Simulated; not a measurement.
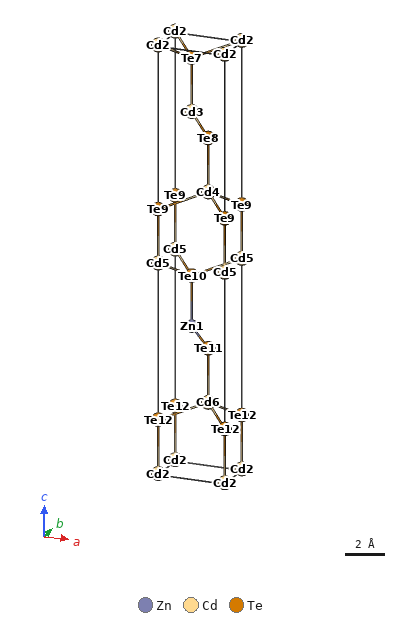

The structure as given in the input (ball-and-stick view of the cell of the calculation, seen slightly off an axis; atoms are numbered from 1 in the order of the input). An atom can appear more than once, as a periodic image. Near neighbours in the periodic cell (some may lie outside the picture): Zn has 4 Te at 2.68 to 2.78 Å; Cd has 4 Te at 2.85 to 2.86 Å; Te has 4 Cd at 2.85 to 2.86 Å; Te has 3 Cd at 2.85 Å and 1 Zn at 2.68 Å; Te has 1 Cd at 2.86 Å and 3 Zn at 2.78 Å.

## ZnCd$_{5}$Te$_{6}$: band-structure calculation

System: ZnCd$_{5}$Te$_{6}$ (P3m1, 12 atoms in the cell).
Method: DFT PBE, scalar-relativistic, plane waves, PAW, no spin polarisation.

The structure was made by a generator, so it may or may not be a known phase. Figures and captions count atoms from 1; the log counts them from 0 in places.

**Output**
```
scf.n_extra_bands = 30 over 104 filled bands (N_el = 208.0): the run solves 134 bands
Engine: dft, x86_64-unknown-linux-gnu
Pseudopotentials: kind: paw
Pseudopotential: Zn, paw, valence charge 12, recommended cutoff 420 eV (normal), Zn.paw
Pseudopotential: Cd, paw, valence charge 20, recommended cutoff 420 eV (normal), Cd.paw
Pseudopotential: Te, paw, valence charge 16, recommended cutoff 420 eV (normal), Te.paw
Functional definition: PBE
  parameter kappa = 0.804
  parameter beta = 0.06672455060314922
  exchange = pbe_x(kappa = kappa, mu = beta*pi^2/3)
  correlation = pbe_c(beta = beta)
Crystal: 12 atoms, lattice volume = 421.237 Å³
Basis set: ecut = 420 eV, 8253 PW (Γ), exchange–correlation on 64×64×320 points (8 copies of the dense FFT grid, shifted against one another)
Bands: 134, of which v1, the nominal top of the filled ones, is band 104 counted from 1 (103 counted from 0)
Symmetry: 6 space group operations
Space group: P3m1 (ITA 156), of the structure as read, at distance tolerance 7.5e-5 Å
k-points: 38 of 288 (time reversal used)
Non-local potential: Zn, projectors of the file, l = 0: 2, l = 1: 2, l = 2: 3, l = 3: 1
Non-local potential: Cd, projectors of the file, l = 0: 3, l = 1: 2, l = 2: 2, l = 3: 1
Non-local potential: Te, projectors of the file, l = 0: 2, l = 1: 2, l = 2: 2, l = 3: 2
PAW form: soft (Blöchl's): semilocal exchange-correlation on the pseudo side does not see the compensation charge
PAW one-centre angular grid: Zn, 590 points (default); XC on 64 Gauss nodes
PAW one-centre angular grid: Cd, 590 points (default); XC on 64 Gauss nodes
PAW one-centre angular grid: Te, 590 points (default); XC on 64 Gauss nodes
Initial density: superposition of atomic densities (neutral atoms: chi_scale 0, normalization atom), corrected by the library's trained network
Initial wavefunctions: pseudopotential atomic-orbital guess
Functional: x = pbe(κ = 0.804, μ = 0.2195149727645171), c = pbe(β = 0.06672455060314922)
SCF iter   1: F=—  HF=-86476.503267 eV  |F-HF|=—  |Δ(HF+E_count)|=         —  Δρ=1.45e-3  dr2=3.19e-2  ethr=1.77e-3  ⟨swp⟩=6.5  Hψ=19920  notcnv=0  defer=399
preconditioner: auto → Resta (q_TF=auto, 2.426 Å⁻¹)  ε∞=3.6  [insulator: Δε(μ)=0.558 eV  Ē_g=11.749 eV  σ=0.020 eV  W_gap=1.00  n_scr=94 (ndim 8)  ℏωp=18.8 eV  f_vac=0.194  D(μ)=0.00/eV (n_scr^D=0)  ε∞_Penn≈3.6]
SCF iter   2: F=—  HF=-86476.498105 eV  |F-HF|=—  |Δ(HF+E_count)|=   5.16e-3  Δρ=7.78e-4  dr2=5.69e-3  ethr=1.53e-5  ⟨swp⟩=2.0  Hψ=8188  notcnv=0  defer=873
SCF iter   3: F=—  HF=-86476.497701 eV  |F-HF|=—  |Δ(HF+E_count)|=   4.04e-4  Δρ=2.38e-4  dr2=8.54e-4  ethr=2.74e-6  ⟨swp⟩=2.1  Hψ=6526  notcnv=0  defer=873
SCF iter   4: F=—  HF=-86476.497892 eV  |F-HF|=—  |Δ(HF+E_count)|=   1.91e-4  Δρ=1.19e-4  dr2=1.08e-4  ethr=4.11e-7  ⟨swp⟩=2.0  Hψ=5124  notcnv=0  defer=873
SCF iter   5: F=—  HF=-86476.498010 eV  |F-HF|=—  |Δ(HF+E_count)|=   1.18e-4  Δρ=9.89e-5  dr2=3.73e-5  ethr=5.20e-8  ⟨swp⟩=2.0  Hψ=6256  notcnv=0  defer=873
SCF iter   6: F=—  HF=-86476.498276 eV  |F-HF|=—  |Δ(HF+E_count)|=   2.66e-4  Δρ=4.24e-5  dr2=6.58e-6  ethr=1.79e-8  ⟨swp⟩=2.0  Hψ=6240  notcnv=0  defer=873
SCF iter   7: F=—  HF=-86476.498280 eV  |F-HF|=—  |Δ(HF+E_count)|=   4.02e-6  Δρ=1.25e-5  dr2=7.74e-7  ethr=3.16e-9  ⟨swp⟩=2.0  Hψ=6244  notcnv=0  defer=873
SCF iter   8: F=-86476.498282 eV  HF=-86476.498282 eV  |F-HF|=2.80e-7  |Δ(HF+E_count)|=   1.50e-6  Δρ=4.80e-6  dr2=9.56e-8  ethr=4.81e-11  ⟨swp⟩=15.9  Hψ=44375  notcnv=0
SCF 1 converged in 8 iterations: F = -86476.498282 eV  dr2 = 9.56e-8
  greatest PAW one-centre occupation: 1.000 electrons in one spin orbital (limit 2), on the Cd atom at site 4 (counted from 0), in its partial waves of l = 0
```

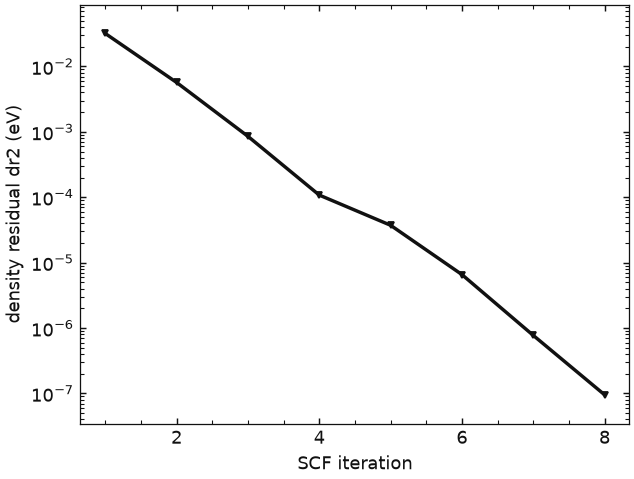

Convergence of the self-consistent field: density residual dr2 against the SCF iteration. The residual falls at every step.

```
NSCF: frozen V_eff on 93 k-points
NSCF: frozen V_eff on 101 k-points
SCF converged after 8 iterations
Free energy (F): -86476.498282 eV
Harris-Foulkes:  -86476.498282 eV  (|F-HF|=2.80e-7)
Internal energy: -86476.498282 eV  (E = F + TS)
E sigma→0 (E₀):  -86476.498282 eV
Fermi energy:    6.901507 eV
--- Per-component energies (eV) ---
  E_band       = -4356.362662
  E_kinetic    = 3733.432627
  E_local      = -31425.842165  (includes V_loc(G=0)·N_el)
  E_nonlocal   = -1079.457636
  E_hartree    = 15789.224700
  E_xc         = -1762.891293
  E_vxc        = -1779.853094  (∫ρ·V_xc dr)
  E_paw        = -50221.400716  (= ΣΔE_a)
  E_vpaw       = -5383.104040  (= ΣTr[D̂ρ^β])
  E_aug_tail   = -0.001378  (compensation charges beyond the density's cutoff)
  E_ewald      = -21509.562420
  E_smearing   = -0.000000  (= −TS)
  E_closure    = 0.000000  (closes the sum)
  Σ components = -86476.498282   (vs F -86476.498282, Δ=0.00e0)
--- Forces (eV/Å), atoms counted from 1 ---
  atom   1  Zn     0.00000000    -0.00000000    -0.00496371
  atom   2  Cd     0.00000000    -0.00000000    -0.00059647
  atom   3  Cd     0.00000000    -0.00000000    -0.00060209
  atom   4  Cd     0.00000000    -0.00000000    -0.00075329
  atom   5  Cd     0.00000000    -0.00000000    -0.00080189
  atom   6  Cd     0.00000000    -0.00000000    -0.00078525
  atom   7  Te     0.00000000     0.00000000     0.00103096
  atom   8  Te     0.00000000     0.00000000     0.00029798
  atom   9  Te     0.00000000     0.00000000     0.00044074
  atom  10  Te     0.00000000     0.00000000     0.00399101
  atom  11  Te     0.00000000     0.00000000     0.00191327
  atom  12  Te    -0.00000000     0.00000000     0.00083973
  max |Σ_I F_I| component: 1.10e-5 eV/Å
--- Stress (GPa, compression-positive) ---
       -0.003331       0.000000      -0.000000
        0.000000      -0.003331      -0.000000
       -0.000000       0.000000       0.003305
  P = ⅓ Tr σ = -0.0011 GPa (-0.011 kbar)
--- Band table (eV; the first three rows and the last of 38) ---
  k-point 0: bands = ["-95.4340", "-95.4175", "-95.3996", "-95.3810", "-95.3619", "-56.4963", "-56.4959", "-56.4959", "-56.4800", "-56.4800", "-56.4793", "-56.4621", "-56.4621", "-56.4613", "-56.4435", "-56.4435", "-56.4428", "-56.4248", "-56.4248", "-56.4224", "-29.4586", "-29.4586", "-29.4415", "-29.4415", "-29.4415", "-29.3565", "-29.3529", "-29.3529", "-29.3468", "-29.3468", "-29.3398", "-29.3354", "-29.3354", "-29.3280", "-29.3280", "-29.3211", "-29.3168", "-29.3168", "-29.3095", "-29.3095", "-29.3021", "-29.2979", "-29.2979", "-29.2907", "-29.2907", "-29.2800", "-29.2755", "-29.2755", "-29.2680", "-29.2680", "-4.3984", "-4.2534", "-4.2018", "-4.0530", "-4.0135", "-3.9187", "-1.5282", "-1.5282", "-1.5042", "-1.5042", "-1.5021", "-1.4855", "-1.4855", "-1.4656", "-1.4656", "-1.4423", "-1.4403", "-1.4403", "-1.3221", "-1.3221", "-1.3147", "-1.3056", "-1.3056", "-1.2876", "-1.2876", "-1.2691", "-1.2691", "-1.2543", "-1.2543", "-1.2045", "-1.0480", "-0.0008", "-0.0008", "0.0873", "0.1284", "0.1284", "2.3645", "3.1024", "3.1859", "4.8230", "4.9215", "5.7748", "5.7748", "6.0271", "6.0271", "6.1033", "6.1033", "6.3769", "6.3769", "6.4343", "6.4343", "6.5566", "6.6182", "6.6182", "7.1843", "7.9538", "8.4359", "8.4685", "8.5494", "8.6195", "11.1251", "11.1251", "11.1336", "11.1840", "11.4535", "11.4590", "11.4590", "11.6281", "11.6281", "11.7556", "11.7556", "11.9079", "11.9079", "11.9381", "11.9381", "12.6070", "12.9475", "13.7118", "13.9598", "14.6255", "14.7402", "14.9141", "15.0042", "15.0932"]
  k-point 1: bands = ["-95.4340", "-95.4175", "-95.3996", "-95.3810", "-95.3619", "-56.4963", "-56.4959", "-56.4959", "-56.4800", "-56.4800", "-56.4793", "-56.4621", "-56.4621", "-56.4613", "-56.4435", "-56.4435", "-56.4428", "-56.4248", "-56.4248", "-56.4224", "-29.4586", "-29.4586", "-29.4415", "-29.4415", "-29.4415", "-29.3565", "-29.3529", "-29.3529", "-29.3468", "-29.3468", "-29.3398", "-29.3354", "-29.3354", "-29.3280", "-29.3280", "-29.3211", "-29.3168", "-29.3168", "-29.3095", "-29.3095", "-29.3022", "-29.2979", "-29.2979", "-29.2907", "-29.2907", "-29.2800", "-29.2755", "-29.2755", "-29.2680", "-29.2680", "-4.3963", "-4.2739", "-4.1537", "-4.1084", "-3.9793", "-3.9271", "-1.5282", "-1.5282", "-1.5058", "-1.5042", "-1.5042", "-1.4855", "-1.4855", "-1.4656", "-1.4656", "-1.4403", "-1.4403", "-1.4268", "-1.3434", "-1.3221", "-1.3221", "-1.3056", "-1.3056", "-1.2876", "-1.2876", "-1.2691", "-1.2691", "-1.2543", "-1.2543", "-1.1759", "-1.0598", "-0.0008", "-0.0008", "0.0867", "0.1284", "0.1284", "2.5277", "2.6278", "3.8983", "3.9835", "5.7769", "5.7769", "5.7874", "5.9074", "5.9943", "5.9943", "6.1900", "6.1900", "6.2597", "6.2597", "6.5303", "6.5303", "6.5833", "6.5833", "7.6018", "7.8720", "8.1844", "8.5364", "8.5832", "8.6468", "11.0616", "11.1444", "11.1444", "11.2151", "11.4038", "11.4038", "11.6336", "11.6336", "11.7307", "11.8356", "11.8356", "11.8668", "11.8668", "11.9316", "11.9316", "12.0750", "13.3825", "13.6359", "14.2561", "14.3602", "14.7954", "14.8090", "14.9439", "14.9656"]
  k-point 2: bands = ["-95.4340", "-95.4175", "-95.3996", "-95.3810", "-95.3619", "-56.4963", "-56.4959", "-56.4959", "-56.4800", "-56.4800", "-56.4793", "-56.4621", "-56.4621", "-56.4613", "-56.4435", "-56.4435", "-56.4428", "-56.4248", "-56.4248", "-56.4224", "-29.4586", "-29.4586", "-29.4415", "-29.4415", "-29.4415", "-29.3565", "-29.3529", "-29.3529", "-29.3468", "-29.3467", "-29.3398", "-29.3354", "-29.3354", "-29.3280", "-29.3280", "-29.3210", "-29.3168", "-29.3168", "-29.3095", "-29.3095", "-29.3021", "-29.2979", "-29.2979", "-29.2907", "-29.2907", "-29.2800", "-29.2755", "-29.2755", "-29.2680", "-29.2680", "-4.3733", "-4.2331", "-4.1826", "-4.0394", "-4.0002", "-3.9073", "-1.5235", "-1.5172", "-1.5019", "-1.4992", "-1.4913", "-1.4803", "-1.4763", "-1.4603", "-1.4575", "-1.4379", "-1.4348", "-1.4282", "-1.3300", "-1.3222", "-1.3094", "-1.3053", "-1.3046", "-1.2874", "-1.2829", "-1.2727", "-1.2689", "-1.2555", "-1.2537", "-1.1862", "-1.0334", "0.0016", "0.0030", "0.0911", "0.1284", "0.1285", "2.3948", "3.1046", "3.1925", "4.7044", "4.8219", "5.4608", "5.6783", "5.6914", "5.8573", "5.9122", "5.9683", "6.0789", "6.0974", "6.2148", "6.2718", "6.4607", "6.5194", "6.5423", "7.7476", "8.2800", "8.6895", "8.7672", "8.8756", "8.9350", "10.7697", "11.0526", "11.1495", "11.2384", "11.3070", "11.4392", "11.5069", "11.6388", "11.7722", "11.7889", "11.8346", "11.9283", "11.9607", "12.0233", "12.1797", "12.4992", "12.8093", "13.7793", "14.2668", "14.3616", "14.6848", "14.8011", "14.9938", "15.0207"]
  k-point 37: bands = ["-95.4340", "-95.4175", "-95.3996", "-95.3810", "-95.3619", "-56.4963", "-56.4959", "-56.4959", "-56.4801", "-56.4801", "-56.4793", "-56.4621", "-56.4621", "-56.4613", "-56.4436", "-56.4436", "-56.4428", "-56.4248", "-56.4248", "-56.4224", "-29.4583", "-29.4583", "-29.4416", "-29.4415", "-29.4412", "-29.3562", "-29.3530", "-29.3529", "-29.3466", "-29.3466", "-29.3395", "-29.3355", "-29.3354", "-29.3279", "-29.3278", "-29.3208", "-29.3169", "-29.3168", "-29.3093", "-29.3093", "-29.3019", "-29.2980", "-29.2979", "-29.2905", "-29.2904", "-29.2797", "-29.2756", "-29.2755", "-29.2678", "-29.2678", "-3.9108", "-3.8886", "-3.8704", "-3.8518", "-3.8292", "-3.7399", "-1.4567", "-1.4469", "-1.4429", "-1.4290", "-1.4250", "-1.4099", "-1.4072", "-1.3911", "-1.3887", "-1.3444", "-1.3333", "-1.3206", "-1.3124", "-1.3027", "-1.2929", "-1.2840", "-1.2748", "-1.2669", "-1.2643", "-1.2558", "-1.0110", "-0.8575", "-0.8396", "-0.8210", "-0.8052", "0.0529", "0.1021", "0.1069", "0.1246", "0.2600", "2.2880", "2.6378", "2.6788", "2.6976", "2.7153", "2.7254", "4.1111", "4.2233", "4.2956", "4.3121", "4.3307", "4.3319", "5.2281", "5.2339", "5.2344", "5.2557", "5.2610", "5.3374", "9.7852", "9.7875", "9.7986", "9.8181", "9.8462", "9.9288", "11.2708", "11.5000", "11.5098", "11.5237", "11.5456", "11.7301", "12.4358", "12.5787", "12.6511", "12.6573", "12.6831", "12.7257", "13.3747", "13.8986", "13.9556", "13.9906", "14.0009", "14.0173", "14.1977", "14.2038", "14.2347", "14.3181", "14.3793", "14.3934"]
--- Löwdin populations: 12 sites ---
  site symbol       q [e]
     0     Zn     10.9026
     1     Cd     18.8731
     2     Cd     18.8734
     3     Cd     18.8734
     4     Cd     18.8742
     5     Cd     18.8771
     6     Te     16.9158
     7     Te     16.9159
     8     Te     16.9163
     9     Te     16.9098
    10     Te     16.8782
    11     Te     16.9210
  spilling = 0.006103 (of n_electrons = 208.000000)
```

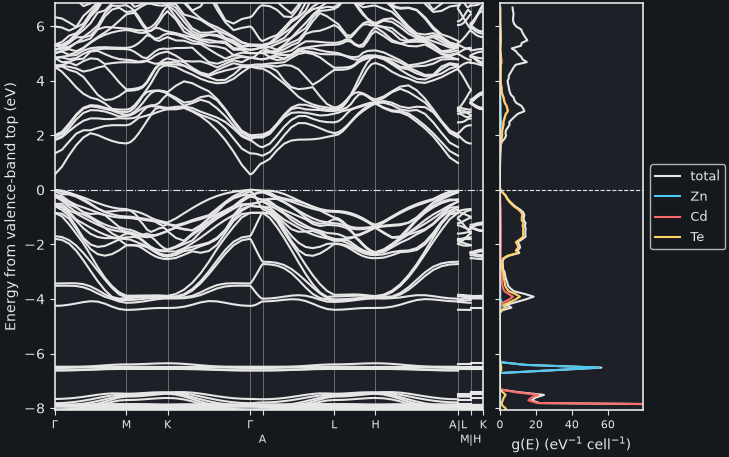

Band structure along Γ–M–K–Γ–A–L–H–A|L–M|H–K and density of states (projected on Löwdin-orthogonalised atomic shells), with energies from the valence-band top. There is a gap of 0.57 eV on this path, direct, at Γ.

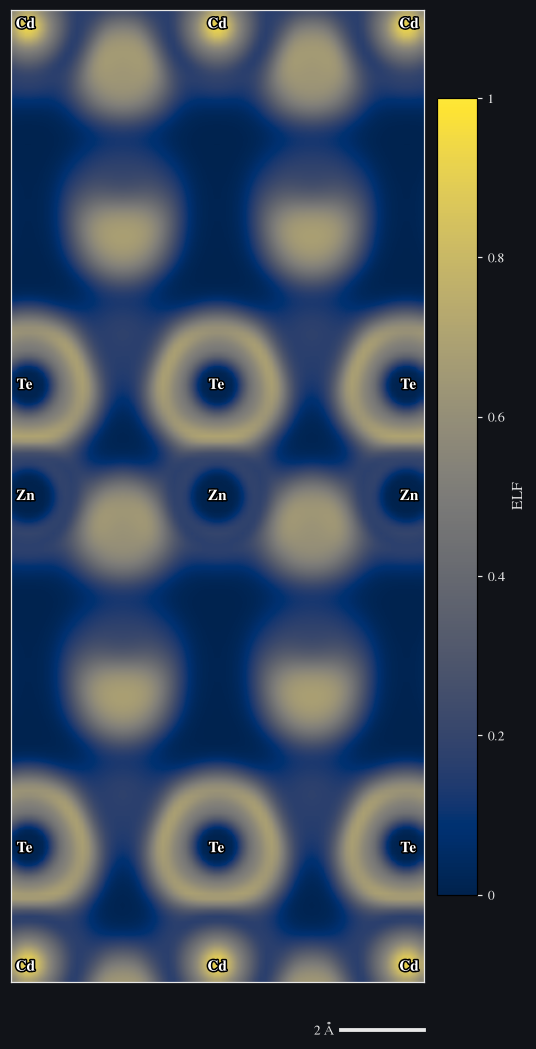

ELF on the (010) plane of the conventional cell. Zn–Te (2.68 Å): the ELF is about 0.65 at the midpoint. Cd–Te (2.86 Å): the ELF peaks at about 0.70 in the valence shell of Te, 1.2 Å from its nucleus, and drops to about 0.15 between the two atoms. The strong features right at Cd lie inside the PAW spheres (semicore, d or f shells) and say nothing about bonding. The fields are those of the smooth PAW valence density.

This output came from the following input.

**Input**
```yaml
crystal:
  lattice:
    - [4.6259108182, 0.0, 0.0]
    - [-2.3129554091, 4.0061562842, 0.0]
    - [0.0, 0.0, 22.7301185]
  atoms:
    - { symbol: Zn, position: [0.3333333333, 0.6666666667, 0.332973] }
    - { symbol: Cd, position: [0.0, 0.0, 0.003261] }
    - { symbol: Cd, position: [0.3333333333, 0.6666666667, 0.833687] }
    - { symbol: Cd, position: [0.6666666667, 0.3333333333, 0.664105] }
    - { symbol: Cd, position: [0.0, 0.0, 0.494528] }
    - { symbol: Cd, position: [0.6666666667, 0.3333333333, 0.173013] }
    - { symbol: Te, position: [0.3333333333, 0.6666666667, 0.959428] }
    - { symbol: Te, position: [0.6666666667, 0.3333333333, 0.789846] }
    - { symbol: Te, position: [0.0, 0.0, 0.620263] }
    - { symbol: Te, position: [0.3333333333, 0.6666666667, 0.450853] }
    - { symbol: Te, position: [0.6666666667, 0.3333333333, 0.29904] }
    - { symbol: Te, position: [0.0, 0.0, 0.129002] }
basis:
  ecutwfc: 420
kpoints:
  mp_grid: { grid: [12, 12, 2] }
  band_path:
    path:
      - [[0.0, 0.0, 0.0], [0.5, 0.0, 0.0], [0.33333333, 0.33333333, 0.0], [0.0, 0.0, 0.0], [0.0, 0.0, 0.5], [0.5, 0.0, 0.5], [0.33333333, 0.33333333, 0.5], [0.0, 0.0, 0.5]]
      - [[0.5, 0.0, 0.5], [0.5, 0.0, 0.0]]
      - [[0.33333333, 0.33333333, 0.5], [0.33333333, 0.33333333, 0.0]]
    npoints: 10
hamiltonian:
  xc: pbe
scf:
  occupations: { method: gaussian, width: 0.02 }
  n_extra_bands: 30
output:
  forces: true
  stress: true
  eigenvalues: true
  populations: true
  dos: { projected: true, de: 0.02, nscf_kmesh: { grid: [18, 18, 3] } }
  bader: false
  write_density: true
  write_potential: true
  elf: true
  volumetric_format: npy
```

Launched with:
```bash
dft run input.yaml --threads 4 --pin off --max-ram 8192MiB --backend cpu --events-out ev --progress --plain --runs-dir out
```

**Results in brief**

```json
{"quantity": "outcome", "value": "converged"}
{"quantity": "space group (tolerance 0.01 Å)", "value": "P3m1 (156)"}
{"quantity": "electrons treated", "value": "208"}
{"quantity": "free energy", "value": "−86476.4983 eV"}
{"quantity": "Fermi energy", "value": "6.902 eV"}
{"quantity": "gap on the k-point mesh", "value": "0.57 eV"}
{"quantity": "gap on the band path", "value": "0.57 eV"}
{"quantity": "pressure", "value": "0.00 GPa"}
{"quantity": "largest force (length of the vector)", "value": "0.005 eV/Å"}
{"quantity": "hardware", "value": "4 threads of Intel Xeon @ 2.90GHz (Ice Lake), 64 GiB of memory available, shared host"}
{"quantity": "wall time", "value": "3.6 min (CPU time 14 min)"}
{"quantity": "peak memory", "value": "4.1 GiB"}
```

Spin-orbit coupling is left out, which matters for Te.
